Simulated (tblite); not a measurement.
## Geometry relaxation, with input and output: C$_{7}$H$_{16}$SSi (part 1 of 2)

- system: C$_{7}$H$_{16}$SSi
- method: GFN2-xTB geometry optimisation, gas phase (tblite 0.8.0)

It belongs to a series of runs on one base structure; here: H on Si replaced by C2H5.

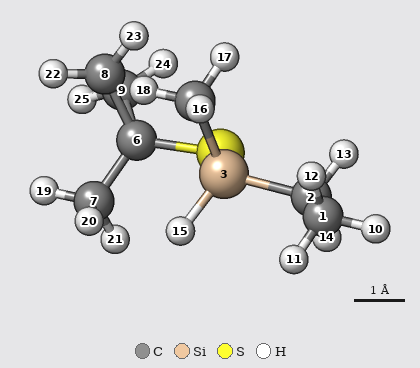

**Figure 1.** The input geometry (ball-and-stick view, seen at a tilt; atoms are numbered from 1 in the order of the input).

### Input file
```
{"job": {"kind": "relax", "xc": "GFN2-xTB", "basis": "xTB"}, "charge": 0, "multiplicity": 1}
C     -3.880800    -0.239500    -0.653100
C     -2.710400    -0.779100     0.125400
Si    -1.024200    -0.074200    -0.317700
C     -0.947300     1.754200    -0.002600
S      0.460100    -1.085600     0.870000
C      2.018100    -0.507400     0.293200
C      2.435900    -1.004900    -1.070300
C      2.525600     0.853200     0.755300
C      3.125200    -0.397200     1.338300
H     -4.819600    -0.721600    -0.320100
H     -3.778100    -0.422800    -1.727800
H     -4.008500     0.839500    -0.502900
H     -2.889400    -0.606600     1.212400
H     -2.666500    -1.871400    -0.005300
H     -0.756600    -0.336600    -1.751100
H     -1.734300     2.281900    -0.526100
H     -1.071500     1.971100     1.073600
H      0.011400     2.159600    -0.312700
H      3.458900    -0.702100    -1.307100
H      1.791500    -0.605900    -1.845500
H      2.396700    -2.095800    -1.104700
H      3.126200     1.434800     0.070100
H      1.905600     1.461200     1.416100
H      2.885000    -0.634200     2.370900
H      4.136200    -0.646400     1.057800
```

The first line tells a small driver script what to run in tblite; the rest is the geometry in Å.

Command:
```bash
OMP_NUM_THREADS=1 python <driver script> task.json out
```

### Log
```
step      E/eV     max force
  0    -764.92912    1.915
  1    -765.01897    0.391
  2    -765.03082    0.180
  3    -765.03684    0.172
  4    -765.04373    0.199
  5    -765.04827    0.205
  6    -765.05188    0.155
  7    -765.05418    0.096
  8    -765.05577    0.089
  9    -765.05695    0.070
 10    -765.05795    0.068
 11    -765.05886    0.087
 12    -765.05974    0.087
 13    -765.06066    0.064
 14    -765.06171    0.091
 15    -765.06290    0.106
 16    -765.06408    0.093
 17    -765.06510    0.064
 18    -765.06595    0.054
 19    -765.06666    0.062
 20    -765.06725    0.056
 21    -765.06771    0.057
 22    -765.06809    0.052
 23    -765.06843    0.042
 24    -765.06874    0.041
 25    -765.06900    0.032
 26    -765.06919    0.031
 27    -765.06934    0.027
 28    -765.06945    0.022
 29    -765.06955    0.027
 30    -765.06966    0.027
 31    -765.06976    0.028
 32    -765.06985    0.020
 33    -765.06992    0.019
 34    -765.06999    0.021
 35    -765.07007    0.023
 36    -765.07017    0.027
 37    -765.07028    0.021
 38    -765.07039    0.020
 39    -765.07049    0.019
 40    -765.07059    0.025
 41    -765.07067    0.022
 42    -765.07075    0.019
 43    -765.07081    0.019
 44    -765.07088    0.019
 45    -765.07094    0.021
 46    -765.07100    0.018
 47    -765.07107    0.021
 48    -765.07115    0.022
 49    -765.07123    0.018
 50    -765.07129    0.015
 51    -765.07135    0.018
 52    -765.07141    0.024
 53    -765.07150    0.027
 54    -765.07160    0.023
 55    -765.07169    0.017
 56    -765.07176    0.020
 57    -765.07185    0.021
 58    -765.07195    0.027
 59    -765.07206    0.023
 60    -765.07216    0.019
 61    -765.07227    0.024
 62    -765.07244    0.037
 63    -765.07269    0.048
 64    -765.07297    0.038
 65    -765.07320    0.041
 66    -765.07339    0.033
 67    -765.07359    0.042
 68    -765.07381    0.045
 69    -765.07400    0.031
 70    -765.07411    0.022
 71    -765.07419    0.021
 72    -765.07428    0.024
 73    -765.07439    0.027
 74    -765.07450    0.024
 75    -765.07460    0.018
 76    -765.07470    0.027
 77    -765.07483    0.037
 78    -765.07501    0.033
 79    -765.07520    0.030
 80    -765.07537    0.026
 81    -765.07556    0.037
 82    -765.07582    0.054
 83    -765.07619    0.058
 84    -765.07663    0.047
 85    -765.07702    0.038
 86    -765.07733    0.034
 87    -765.07761    0.040
 88    -765.07792    0.039
 89    -765.07824    0.034
 90    -765.07848    0.037
 91    -765.07870    0.050
 92    -765.07903    0.043
 93    -765.07975    0.044
 94    -765.08028    0.053
 95    -765.08088    0.044
 96    -765.08122    0.031
 97    -765.08144    0.028
 98    -765.08162    0.027
 99    -765.08182    0.027
100    -765.08202    0.032
101    -765.08219    0.030
102    -765.08235    0.025
103    -765.08251    0.022
104    -765.08264    0.020
105    -765.08273    0.019
106    -765.08279    0.015
107    -765.08284    0.014
108    -765.08290    0.015
109    -765.08297    0.018
110    -765.08305    0.020
111    -765.08313    0.018
112    -765.08321    0.018
113    -765.08329    0.016
114    -765.08336    0.017
115    -765.08342    0.017
116    -765.08349    0.017
117    -765.08357    0.017
118    -765.08365    0.021
119    -765.08373    0.022
120    -765.08380    0.017
121    -765.08388    0.018
122    -765.08396    0.017
123    -765.08403    0.016
124    -765.08410    0.017
125    -765.08417    0.018
126    -765.08425    0.022
127    -765.08432    0.021
128    -765.08437    0.015
129    -765.08440    0.013
130    -765.08444    0.015
131    -765.08449    0.016
132    -765.08453    0.014
133    -765.08456    0.011
134    -765.08458    0.007
```

### Trajectory as extended XYZ (Å, eV, eV/Å), 19 of the 135 frames kept, from step=0 to step=134
```
25
Properties=species:S:1:pos:R:3:forces:R:3 step=0 energy=-764.92912
C    -3.8808   -0.2395   -0.6531   -0.7860   0.2010  -0.2060
C    -2.7104   -0.7791    0.1254    0.0360  -0.5980   0.9860
Si   -1.0242   -0.0742   -0.3177    0.1560  -0.5270  -0.7520
C    -0.9473    1.7542   -0.0026    0.0470   0.8370   0.7080
S     0.4601   -1.0856    0.8700   -0.7880  -0.5280   0.4700
C     2.0181   -0.5074    0.2932    1.7050   0.8550   0.1670
C     2.4359   -1.0049   -1.0703    0.1650  -0.0530  -0.0620
C     2.5256    0.8532    0.7553   -0.2880  -0.3280   0.1690
C     3.1252   -0.3972    1.3383   -0.5370   0.1820  -0.0610
H    -4.8196   -0.7216   -0.3201    0.4260   0.1940  -0.1780
H    -3.7781   -0.4228   -1.7278    0.0530   0.0430   0.2500
H    -4.0085    0.8395   -0.5029    0.1270  -0.2550  -0.0520
H    -2.8894   -0.6066    1.2124    0.0540  -0.1630  -0.6030
H    -2.6665   -1.8714   -0.0053   -0.0840   0.2550   0.1020
H    -0.7566   -0.3366   -1.7511    0.0300  -0.0140   0.1620
H    -1.7343    2.2819   -0.5261    0.0020   0.0950  -0.0830
H    -1.0715    1.9711    1.0736    0.0960  -0.0300  -0.4580
H     0.0114    2.1596   -0.3127   -0.0480   0.1270   0.0120
H     3.4589   -0.7021   -1.3071   -0.1110   0.0080   0.1390
H     1.7915   -0.6059   -1.8455   -0.1840   0.0130  -0.0940
H     2.3967   -2.0958   -1.1047   -0.0810   0.1110   0.0360
H     3.1262    1.4348    0.0701   -0.0620  -0.0380  -0.0320
H     1.9056    1.4612    1.4161    0.1000  -0.2640  -0.2980
H     2.8850   -0.6342    2.3709    0.0070   0.0150  -0.2600
H     4.1362   -0.6464    1.0578   -0.0350  -0.1380  -0.0610
25
Properties=species:S:1:pos:R:3:forces:R:3 step=7 energy=-765.05418
C    -3.8862   -0.2408   -0.6475    0.0230  -0.0100  -0.0140
C    -2.7110   -0.8045    0.1444   -0.0040  -0.0220   0.0300
Si   -1.0202   -0.0848   -0.3480    0.0190   0.0050  -0.0110
C    -0.9426    1.7806    0.0054    0.0150   0.0260  -0.0150
S     0.4460   -1.1152    0.8792   -0.0160   0.0470  -0.0690
C     2.0555   -0.4978    0.2999    0.0550   0.0440  -0.0650
C     2.4402   -0.9949   -1.0707   -0.0180  -0.0280   0.0040
C     2.5255    0.8521    0.7548   -0.0490   0.0040  -0.0130
C     3.1294   -0.3872    1.3427   -0.0490  -0.0750  -0.0150
H    -4.8163   -0.7136   -0.3329    0.0260   0.0290  -0.0040
H    -3.7618   -0.4223   -1.7117    0.0370  -0.0110  -0.0230
H    -3.9873    0.8325   -0.5010    0.0490  -0.0200   0.0340
H    -2.8927   -0.6271    1.2058    0.0390  -0.0050   0.0230
H    -2.6913   -1.8878    0.0176    0.0060  -0.0090   0.0030
H    -0.7382   -0.3528   -1.7694    0.0050  -0.0020   0.0950
H    -1.7262    2.3088   -0.5294    0.0070   0.0100   0.0110
H    -1.0629    1.9886    1.0670   -0.0090  -0.0110  -0.0360
H     0.0090    2.2018   -0.3057    0.0070   0.0180  -0.0050
H     3.4623   -0.6971   -1.3047   -0.0740   0.0010  -0.0100
H     1.7725   -0.6038   -1.8377    0.0170   0.0390   0.0370
H     2.3814   -2.0812   -1.0926    0.0100  -0.0330  -0.0150
H     3.1188    1.4387    0.0653   -0.0550  -0.0260   0.0260
H     1.8791    1.4393    1.3885   -0.0170  -0.0020  -0.0120
H     2.8713   -0.6418    2.3586    0.0170   0.0120   0.0080
H     4.1349   -0.6653    1.0583   -0.0400   0.0180   0.0380
25
Properties=species:S:1:pos:R:3:forces:R:3 step=15 energy=-765.06290
C    -3.8627   -0.2448   -0.6433   -0.0020   0.0130   0.0030
C    -2.6994   -0.8169    0.1561    0.0180   0.0110   0.0140
Si   -1.0234   -0.0727   -0.3433    0.0940  -0.0420  -0.0250
C    -0.9392    1.7967   -0.0048   -0.0120  -0.0240   0.0090
S     0.4360   -1.1173    0.8677    0.0320  -0.0030   0.0130
C     2.0487   -0.5061    0.2936    0.0350   0.0380  -0.0280
C     2.4321   -0.9992   -1.0795   -0.0190   0.0150   0.0350
C     2.5060    0.8462    0.7527   -0.0360   0.0020  -0.0110
C     3.1120   -0.3898    1.3459   -0.0170  -0.0630  -0.0210
H    -4.8035   -0.7015   -0.3409    0.0050  -0.0050   0.0140
H    -3.7284   -0.4251   -1.7072    0.0240   0.0050   0.0010
H    -3.9442    0.8278   -0.4883    0.0010   0.0230  -0.0120
H    -2.8740   -0.6377    1.2182   -0.0140  -0.0090   0.0170
H    -2.6813   -1.9000    0.0288    0.0430   0.0050  -0.0010
H    -0.7269   -0.3623   -1.7522   -0.0150   0.0170  -0.0100
H    -1.7240    2.3277   -0.5354    0.0170  -0.0020   0.0000
H    -1.0638    1.9926    1.0581    0.0050   0.0450  -0.0110
H     0.0137    2.2211   -0.3111   -0.0310  -0.0220   0.0020
H     3.4511   -0.6961   -1.3206   -0.0630  -0.0110   0.0220
H     1.7594   -0.5916   -1.8342    0.0270  -0.0440   0.0160
H     2.3758   -2.0871   -1.1068   -0.0140   0.0450  -0.0350
H     3.0996    1.4385    0.0695   -0.0300  -0.0230   0.0140
H     1.8486    1.4283    1.3795   -0.0180  -0.0020   0.0000
H     2.8557   -0.6449    2.3623   -0.0310   0.0120  -0.0070
H     4.1207   -0.6616    1.0717    0.0010   0.0180   0.0000
25
Properties=species:S:1:pos:R:3:forces:R:3 step=22 energy=-765.06809
C    -3.8361   -0.2424   -0.6366   -0.0090   0.0090  -0.0060
C    -2.6792   -0.8180    0.1682    0.0030  -0.0040   0.0050
Si   -1.0079   -0.0740   -0.3378    0.0190   0.0220   0.0060
C    -0.9390    1.7989   -0.0085    0.0170   0.0150   0.0060
S     0.4376   -1.1293    0.8735   -0.0240  -0.0190  -0.0110
C     2.0396   -0.5132    0.2883    0.0020  -0.0050   0.0090
C     2.4184   -1.0001   -1.0865   -0.0030   0.0120   0.0140
C     2.4826    0.8403    0.7549   -0.0320   0.0080  -0.0370
C     3.0952   -0.3929    1.3460    0.0040  -0.0100   0.0010
H    -4.7820   -0.6922   -0.3407    0.0030  -0.0150   0.0110
H    -3.6925   -0.4235   -1.6989    0.0040  -0.0030  -0.0100
H    -3.9120    0.8313   -0.4854   -0.0010   0.0160   0.0020
H    -2.8613   -0.6481    1.2305    0.0100   0.0110   0.0050
H    -2.6493   -1.8999    0.0349   -0.0130  -0.0100  -0.0060
H    -0.7238   -0.3603   -1.7509   -0.0020   0.0150   0.0110
H    -1.7200    2.3301   -0.5445   -0.0050  -0.0490  -0.0160
H    -1.0644    2.0135    1.0507    0.0040  -0.0050  -0.0020
H     0.0120    2.2223   -0.3187    0.0170  -0.0020  -0.0040
H     3.4351   -0.6933   -1.3254   -0.0050  -0.0040  -0.0030
H     1.7459   -0.5919   -1.8396    0.0010   0.0030   0.0050
H     2.3627   -2.0869   -1.1285   -0.0050   0.0180   0.0170
H     3.0752    1.4343    0.0749    0.0040   0.0270  -0.0140
H     1.8158    1.4174    1.3759   -0.0110  -0.0050   0.0070
H     2.8269   -0.6479    2.3587   -0.0020  -0.0250   0.0110
H     4.1095   -0.6499    1.0818    0.0240  -0.0010  -0.0010
25
Properties=species:S:1:pos:R:3:forces:R:3 step=30 energy=-765.06966
C    -3.8278   -0.2399   -0.6342   -0.0050   0.0020  -0.0050
C    -2.6718   -0.8163    0.1707   -0.0010  -0.0040   0.0060
Si   -1.0000   -0.0741   -0.3324    0.0110  -0.0010  -0.0040
C    -0.9305    1.7984   -0.0092    0.0030  -0.0010  -0.0020
S     0.4369   -1.1442    0.8708   -0.0010  -0.0070   0.0010
C     2.0351   -0.5161    0.2886    0.0130  -0.0070  -0.0020
C     2.4131   -0.9981   -1.0867    0.0020  -0.0060  -0.0090
C     2.4708    0.8390    0.7546   -0.0250   0.0060  -0.0070
C     3.0904   -0.3922    1.3451    0.0050  -0.0020   0.0070
H    -4.7719   -0.6930   -0.3375   -0.0060   0.0050   0.0020
H    -3.6820   -0.4222   -1.6959   -0.0050  -0.0010  -0.0110
H    -3.9041    0.8342   -0.4844   -0.0080   0.0040   0.0080
H    -2.8523   -0.6468    1.2333   -0.0020   0.0060   0.0080
H    -2.6454   -1.8981    0.0352   -0.0010  -0.0070   0.0030
H    -0.7224   -0.3501   -1.7480    0.0070   0.0000  -0.0060
H    -1.7173    2.3104   -0.5552    0.0080   0.0050   0.0020
H    -1.0608    2.0220    1.0474    0.0010  -0.0010  -0.0080
H     0.0177    2.2258   -0.3227    0.0000  -0.0050  -0.0040
H     3.4296   -0.6929   -1.3272    0.0040   0.0020   0.0010
H     1.7399   -0.5886   -1.8379   -0.0040   0.0060  -0.0050
H     2.3555   -2.0840   -1.1280    0.0010  -0.0100  -0.0020
H     3.0586    1.4389    0.0747    0.0000   0.0030   0.0000
H     1.7998    1.4106    1.3756   -0.0130   0.0070   0.0230
H     2.8204   -0.6556    2.3553    0.0030   0.0020   0.0200
H     4.1073   -0.6431    1.0842    0.0130   0.0010  -0.0150
25
Properties=species:S:1:pos:R:3:forces:R:3 step=37 energy=-765.07028
C    -3.8269   -0.2382   -0.6333   -0.0040   0.0000   0.0070
C    -2.6702   -0.8156    0.1718   -0.0010   0.0050  -0.0030
Si   -0.9950   -0.0777   -0.3327   -0.0150   0.0040   0.0080
C    -0.9238    1.7962   -0.0127   -0.0040  -0.0060  -0.0010
S     0.4384   -1.1574    0.8679   -0.0090   0.0050  -0.0010
C     2.0350   -0.5208    0.2903   -0.0190   0.0060   0.0030
C     2.4124   -0.9985   -1.0870    0.0030   0.0010  -0.0020
C     2.4583    0.8376    0.7581    0.0130   0.0020   0.0090
C     3.0904   -0.3892    1.3457   -0.0010  -0.0140  -0.0040
H    -4.7715   -0.6904   -0.3363    0.0010  -0.0080   0.0020
H    -3.6832   -0.4194   -1.6961    0.0010   0.0080   0.0130
H    -3.9054    0.8355   -0.4800    0.0090  -0.0010  -0.0060
H    -2.8494   -0.6420    1.2346    0.0010   0.0010  -0.0130
H    -2.6468   -1.8984    0.0399    0.0000   0.0120   0.0010
H    -0.7154   -0.3457   -1.7496    0.0010  -0.0120  -0.0030
H    -1.7109    2.3055   -0.5610    0.0090   0.0030  -0.0010
H    -1.0569    2.0242    1.0425    0.0100  -0.0050  -0.0080
H     0.0240    2.2241   -0.3278   -0.0060  -0.0120   0.0040
H     3.4282   -0.6937   -1.3293    0.0180   0.0080   0.0080
H     1.7391   -0.5861   -1.8364   -0.0100   0.0060  -0.0040
H     2.3539   -2.0843   -1.1321    0.0000  -0.0100   0.0010
H     3.0425    1.4424    0.0797   -0.0040   0.0140  -0.0090
H     1.7874    1.4043    1.3847   -0.0120  -0.0150  -0.0030
H     2.8271   -0.6552    2.3574    0.0030  -0.0030   0.0010
H     4.1075   -0.6330    1.0782    0.0140   0.0090   0.0010
25
Properties=species:S:1:pos:R:3:forces:R:3 step=45 energy=-765.07094
C    -3.8279   -0.2349   -0.6304    0.0070   0.0000   0.0030
C    -2.6704   -0.8126    0.1728    0.0040   0.0000   0.0000
Si   -0.9940   -0.0821   -0.3353   -0.0030   0.0030   0.0100
C    -0.9174    1.7916   -0.0184    0.0090   0.0020  -0.0010
S     0.4371   -1.1661    0.8649    0.0020  -0.0040   0.0080
C     2.0338   -0.5250    0.2912   -0.0190   0.0060   0.0080
C     2.4126   -0.9970   -1.0875    0.0030   0.0020   0.0060
C     2.4458    0.8353    0.7628    0.0040   0.0040   0.0090
C     3.0916   -0.3877    1.3439   -0.0050   0.0000  -0.0030
H    -4.7711   -0.6899   -0.3328    0.0040   0.0130  -0.0040
H    -3.6844   -0.4134   -1.6935   -0.0030  -0.0020   0.0060
H    -3.9042    0.8389   -0.4760   -0.0080  -0.0060   0.0000
H    -2.8470   -0.6344    1.2352    0.0010  -0.0070  -0.0070
H    -2.6486   -1.8957    0.0441   -0.0070   0.0050   0.0040
H    -0.7095   -0.3520   -1.7507   -0.0100  -0.0140  -0.0070
H    -1.7002    2.3052   -0.5688    0.0040  -0.0040   0.0060
H    -1.0474    2.0230    1.0363   -0.0020  -0.0050  -0.0060
H     0.0330    2.2123   -0.3338    0.0080   0.0000  -0.0030
H     3.4293   -0.6905   -1.3241    0.0090   0.0050  -0.0110
H     1.7390   -0.5820   -1.8356    0.0070   0.0030  -0.0040
H     2.3544   -2.0828   -1.1362    0.0040  -0.0040  -0.0030
H     3.0188    1.4523    0.0856    0.0010   0.0040   0.0010
H     1.7671    1.3874    1.3940   -0.0030   0.0040  -0.0010
H     2.8374   -0.6579    2.3570   -0.0050  -0.0040  -0.0080
H     4.1111   -0.6176    1.0717   -0.0020  -0.0020  -0.0020
25
Properties=species:S:1:pos:R:3:forces:R:3 step=52 energy=-765.07141
C    -3.8277   -0.2309   -0.6279   -0.0020   0.0000   0.0020
C    -2.6706   -0.8104    0.1744   -0.0090  -0.0040   0.0060
Si   -0.9919   -0.0875   -0.3362   -0.0180  -0.0020   0.0060
C    -0.9075    1.7866   -0.0241    0.0010  -0.0010   0.0010
S     0.4368   -1.1710    0.8671    0.0170  -0.0030  -0.0170
C     2.0309   -0.5242    0.2909   -0.0080  -0.0060   0.0080
C     2.4150   -0.9930   -1.0878   -0.0050   0.0060   0.0010
C     2.4360    0.8364    0.7679    0.0000  -0.0060   0.0000
C     3.0897   -0.3863    1.3420   -0.0030   0.0140   0.0040
H    -4.7714   -0.6848   -0.3304    0.0000   0.0010   0.0010
H    -3.6852   -0.4106   -1.6909    0.0000   0.0060   0.0030
H    -3.9060    0.8425   -0.4732    0.0090   0.0000  -0.0030
H    -2.8449   -0.6318    1.2368   -0.0040   0.0010   0.0030
H    -2.6541   -1.8935    0.0467    0.0020  -0.0010   0.0010
H    -0.7161   -0.3693   -1.7508    0.0030  -0.0060  -0.0110
H    -1.6888    2.3037   -0.5730    0.0030  -0.0080  -0.0090
H    -1.0388    2.0181    1.0304    0.0100  -0.0010   0.0010
H     0.0446    2.2036   -0.3393    0.0020  -0.0010   0.0000
H     3.4320   -0.6845   -1.3220    0.0020   0.0040   0.0030
H     1.7445   -0.5772   -1.8378   -0.0080   0.0010  -0.0090
H     2.3591   -2.0789   -1.1386    0.0010   0.0030  -0.0020
H     3.0027    1.4611    0.0921    0.0040  -0.0040   0.0110
H     1.7519    1.3802    1.4012    0.0150  -0.0010  -0.0020
H     2.8395   -0.6645    2.3539   -0.0020   0.0050  -0.0050
H     4.1096   -0.6096    1.0648   -0.0100   0.0030   0.0070
25
Properties=species:S:1:pos:R:3:forces:R:3 step=60 energy=-765.07216
C    -3.8281   -0.2244   -0.6213   -0.0100   0.0100  -0.0040
C    -2.6751   -0.8098    0.1824   -0.0060   0.0000  -0.0120
Si   -0.9938   -0.1010   -0.3397    0.0010  -0.0130   0.0020
C    -0.8890    1.7736   -0.0350    0.0000  -0.0110  -0.0070
S     0.4378   -1.1891    0.8555    0.0060   0.0050   0.0060
C     2.0253   -0.5208    0.2888    0.0110  -0.0120   0.0040
C     2.4171   -0.9806   -1.0910    0.0010   0.0060  -0.0040
C     2.4203    0.8392    0.7771    0.0050  -0.0080  -0.0020
C     3.0832   -0.3824    1.3412    0.0020   0.0030   0.0080
H    -4.7752   -0.6718   -0.3257   -0.0050  -0.0040   0.0080
H    -3.6866   -0.4029   -1.6845    0.0080  -0.0090  -0.0020
H    -3.8996    0.8493   -0.4678    0.0040   0.0160   0.0080
H    -2.8483   -0.6281    1.2446    0.0060  -0.0030  -0.0110
H    -2.6650   -1.8929    0.0543   -0.0020  -0.0040   0.0140
H    -0.7287   -0.4014   -1.7537   -0.0040   0.0140   0.0030
H    -1.6660    2.2932   -0.5877   -0.0010   0.0060   0.0080
H    -1.0160    2.0095    1.0193   -0.0090   0.0010  -0.0100
H     0.0661    2.1830   -0.3510    0.0030  -0.0150  -0.0110
H     3.4342   -0.6666   -1.3171    0.0000   0.0060  -0.0100
H     1.7486   -0.5673   -1.8444   -0.0060   0.0140   0.0050
H     2.3667   -2.0668   -1.1465    0.0050   0.0070   0.0030
H     2.9853    1.4731    0.1086   -0.0070   0.0010   0.0010
H     1.7348    1.3728    1.4173    0.0070  -0.0010  -0.0120
H     2.8366   -0.6691    2.3512   -0.0050  -0.0040   0.0020
H     4.1046   -0.5946    1.0613   -0.0040  -0.0050   0.0090
```

Run time: the GFN2-xTB geometry optimisation behind this (25 atoms in its input) took 2.5 s of wall time on one thread of Arm Neoverse N1, with a peak memory of 0.18 GiB. The host was shared with other jobs, which can slow a run.
